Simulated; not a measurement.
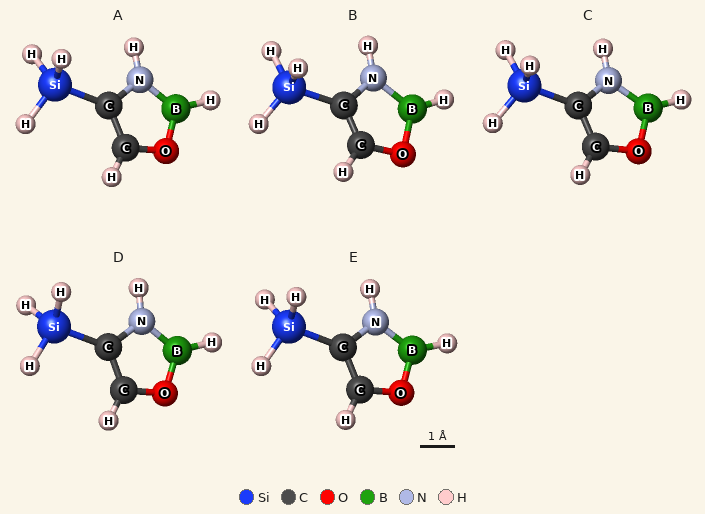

5 geometries from one relaxation of C2H6BNOSi (coarse preliminary run), in shuffled order. The picture is a ball-and-stick view, seen at a tilt.

The start comes from a force field.

Theory: RKS PBE-D4/def2-SVP. (force threshold 0.03 eV/Å; at most 200 steps)

**Order the frames from highest to lowest energy.**

B, C, A, E, D. They are steps 0, 1, 3, 4, 9, at +0.922 eV, +0.216 eV, +0.080 eV, +0.017 eV relative to the last. The energy falls by 0.922 eV in 9 geometry steps. Largest force component: 4.3 eV/Å at the start, 0.012 eV/Å at the end. An H atom moves most after the best rigid fit: 0.61 Å. Largest moves by element: H 0.61 Å, O 0.23 Å, C 0.21 Å, N 0.19 Å, Si 0.10 Å, B 0.07 Å. Some distances before and after: B–O 1.546 → 1.402 Å, B–N 1.514 → 1.424 Å, H–Si 1.433 → 1.502 Å, C–C 1.310 → 1.371 Å. Among the angles between lasting bonds that change: C–O–B 99.5° → 107.4°, C–C–H 123.5° → 130.5°, C–C–N 111.6° → 105.9°. Among other motions, torsion angles change about C–Si by about 35°. The run took 12 s on 4 threads of Intel Xeon Platinum 8488C, on a shared host.
